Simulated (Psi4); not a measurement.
# CHClFN (SMILES [H]/N=C(/F)Cl) at wB97X/def2-SVPD

Aim: the vertical ionisation energy of CHClFN at wB97X/def2-SVPD, from 2 runs. 

The results are computed with Psi4 1.11.

1 further run of the same task is left out (set aside as unsound or not needed).

## Step 1: The structure to begin with

CHClFN: 5 atoms, total charge 0, spin state singlet. As SMILES, `[H]/N=C(/F)Cl`. The shape is that of a PBE0-D4/def2-TZVP optimisation.

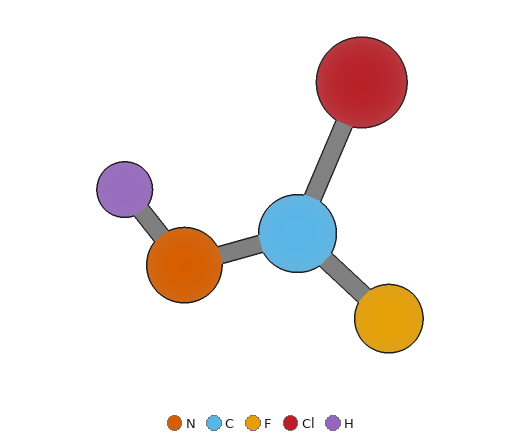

Viewed from a chosen angle; nitrogen orange, carbon blue, fluorine amber, chlorine red, hydrogen purple.

## Step 2: The energy at wB97X/def2-SVPD

The input, calc.dat:

```
memory 1.6 GB

molecule m {
  0 1
  N
  C 1 r2
  F 2 r3 1 a3
  Cl 2 r4 1 a4 3 d4
  H 1 r5 2 a5 3 d5

  r2 = 1.237464
  r3 = 1.313967
  a3 = 121.38746
  r4 = 1.729481
  a4 = 128.66182
  d4 = -179.99584
  r5 = 1.013202
  a5 = 112.66498
  d5 = 179.99916
  units angstrom
  symmetry c1
}

set basis def2-SVPD
set puream true
set e_convergence 1e-09
set d_convergence 1e-08
set scf_type pk
set dft_radial_points 99
set dft_spherical_points 590

e_tot, wfn = energy("wb97x", return_wfn=True)
oeprop(wfn, "MULLIKEN_CHARGES", "LOWDIN_CHARGES", "MAYER_INDICES")
print_variables()
```

Started as:

```
$ psi4 calc.dat calc.out -n 1
```

calc.out, shortened:

```text
[...]
  Running in c1 symmetry.
[...]
  Nuclear repulsion =  151.881174132641007
[...]
  Multiplicity = 1
[...]
  Nalpha       = 20
  Nbeta        = 20
[...]
    Number of basis functions: 98
[...]
   @RKS iter   1:  -653.00162128775548   -1.32428e-01   6.30510e-03 ADIIS/DIIS
[...]
   @RKS iter  12:  -653.16414110358392   -1.46656e-11   7.16552e-09 DIIS
[...]
    Orbital Energies [Eh]
    ---------------------
    Doubly Occupied:
       1A   -101.530978     2A    -24.816459     3A    -14.434486
       4A    -10.473515     5A     -9.600341     6A     -7.369274
       7A     -7.358698     8A     -7.357974     9A     -1.400508
      10A     -1.093717    11A     -1.008404    12A     -0.777258
      13A     -0.690023    14A     -0.648512    15A     -0.648411
      16A     -0.560734    17A     -0.504540    18A     -0.478732
      19A     -0.432328    20A     -0.427689
[...]
  @RKS Final Energy:  -653.16414110358392
   => Energetics <=
    Nuclear Repulsion Energy =            151.8811741326410072
    One-Electron Energy =               -1201.1041074534884956
    Two-Electron Energy =                 434.1361353444783049
    DFT Exchange-Correlation Energy =     -38.0773431272146965
    Empirical Dispersion Energy =           0.0000000000000000
    VV10 Nonlocal Energy =                  0.0000000000000000
    Total Energy =                       -653.1641411035838019
[...]
 Multipole Moments:
 ------------------------------------------------------------------------------------
     Multipole            Electronic (a.u.)      Nuclear  (a.u.)        Total (a.u.)
 ------------------------------------------------------------------------------------
 L = 1.  Multiply by 2.5417464519 to convert [e a0] to [Debye]
 Dipole X            :         -0.0000440            0.0000376           -0.0000064
 Dipole Y            :         -0.3233120            1.0049000            0.6815880
 Dipole Z            :          2.8059049           -2.7940549            0.0118500
 Magnitude           :                                                    0.6816910
[...]
  Mulliken Charges: (a.u.)
   Center  Symbol    Alpha    Beta     Spin     Total
       1     N     3.53564  3.53564  0.00000 -0.07128
       2     C     2.60193  2.60193  0.00000  0.79614
       3     F     4.69435  4.69435  0.00000 -0.38870
       4    CL     8.68312  8.68312  0.00000 -0.36623
       5     H     0.48496  0.48496  0.00000  0.03007
   Total alpha = 20.00000, Total beta = 20.00000, Total charge = -0.00000
  Lowdin Charges: (a.u.)
   Center  Symbol    Alpha    Beta     Spin     Total
       1     N     3.43087  3.43087  0.00000  0.13827
[...]
```

Run time: 20 s. Hardware: 1 thread of Intel Xeon Platinum 8259CL at 2.50GHz (Skylake/Cascade Lake), shared host; peak memory 0.85 GiB.

## Step 3: The doublet cation: energy and forces at U-wB97X/def2-SVPD

The input, job.dat:

```
memory 1600 MB

molecule system {
  1 2
  N      0.321100     0.940500     0.274400
  C      0.137900    -0.274600     0.128500
  F      0.810300    -1.157400     0.832100
  Cl    -0.953500    -1.081700    -0.943200
  H     -0.266000     1.499600    -0.333300
  symmetry c1
  no_reorient
  no_com
}

set {
  basis                def2-SVPD
  reference            uks
  puream               true
  e_convergence        1e-09
  d_convergence        1e-08
  scf_type             pk
  dft_radial_points    99
  dft_spherical_points 590
  maxiter              200
}

e_tot, wfn = gradient('wb97x', return_wfn=True)
oeprop(wfn, 'LOWDIN_CHARGES', 'DIPOLE', 'WIBERG_LOWDIN_INDICES')
```

Started as:

```
$ psi4 -n 1 job.dat job.out
```

job.out, shortened:

```text
[...]
  Running in c1 symmetry.
[...]
  Nuclear repulsion =  151.881150953769293
[...]
  Multiplicity = 2
[...]
  Nalpha       = 20
  Nbeta        = 19
[...]
    Number of basis functions: 98
[...]
   @UKS iter   1:  -652.54471784694294    3.24474e-01   6.07817e-03 DIIS/ADIIS
[...]
   @UKS iter  19:  -652.73068020820403   -7.27596e-12   8.18758e-09 DIIS
[...]
   @S^2 Observed:                7.645959225E-01
[...]
  @UKS Final Energy:  -652.73068020820403
   => Energetics <=
    Nuclear Repulsion Energy =            151.8811509537692928
    One-Electron Energy =               -1189.9595659747490117
    Two-Electron Energy =                 423.2345093354816186
    DFT Exchange-Correlation Energy =     -37.8867745227059913
    Empirical Dispersion Energy =           0.0000000000000000
    VV10 Nonlocal Energy =                  0.0000000000000000
    Total Energy =                       -652.7306802082041486
[...]
  -Total Gradient:
     Atom            X                  Y                   Z
    ------   -----------------  -----------------  -----------------
       1        0.029348887965    -0.011141667250     0.029855828000
       2       -0.024598195382     0.112954990161    -0.028270260664
       3        0.011626545758    -0.027562646608     0.012546980842
       4       -0.013282638043    -0.030800060272    -0.012383464008
       5       -0.003107210915    -0.043470356043    -0.001761153817
[...]
 Multipole Moments:
 ------------------------------------------------------------------------------------
     Multipole            Electronic (a.u.)      Nuclear  (a.u.)        Total (a.u.)
 ------------------------------------------------------------------------------------
 L = 1.  Multiply by 2.5417464519 to convert [e a0] to [Debye]
 Dipole X            :         11.0730238          -11.5418803           -0.4688565
 Dipole Y            :         42.5492392          -42.2731734            0.2760658
 Dipole Z            :         11.1763628          -11.6917355           -0.5153727
 Magnitude           :                                                    0.7494316
[...]
```

It took 53 s on 1 thread of Intel Xeon Platinum 8259CL at 2.50GHz (Skylake/Cascade Lake), shared host; peak memory 0.84 GiB.

## Step 4: Outcome

At wB97X/def2-SVPD:

| quantity | value |
| --- | --- |
| singlet CHClFN: total energy | -653.16414 Eh |
| singlet CHClFN: dipole moment | 1.73 D |
| singlet CHClFN: HOMO energy | -11.64 eV |
| singlet CHClFN: LUMO energy | 1.66 eV |
| singlet CHClFN: HOMO–LUMO gap | 13.30 eV |
| doublet cation: total energy | -652.73068 Eh |
| doublet cation: HOMO energy (highest over α and β) | -19.04 eV |
| doublet cation: LUMO energy (lowest over α and β) | -11.84 eV |
| doublet cation: ⟨S²⟩ | 0.765 |
| doublet cation: largest force on an atom | 6.120 eV/Å |
| vertical ionisation energy (to the doublet cation) | 11.795 eV |

In words: Removing an electron at fixed nuclei costs 11.80 eV (1138 kJ/mol). The negative HOMO energy of the first species, 11.64 eV, lies 0.16 eV below that difference.
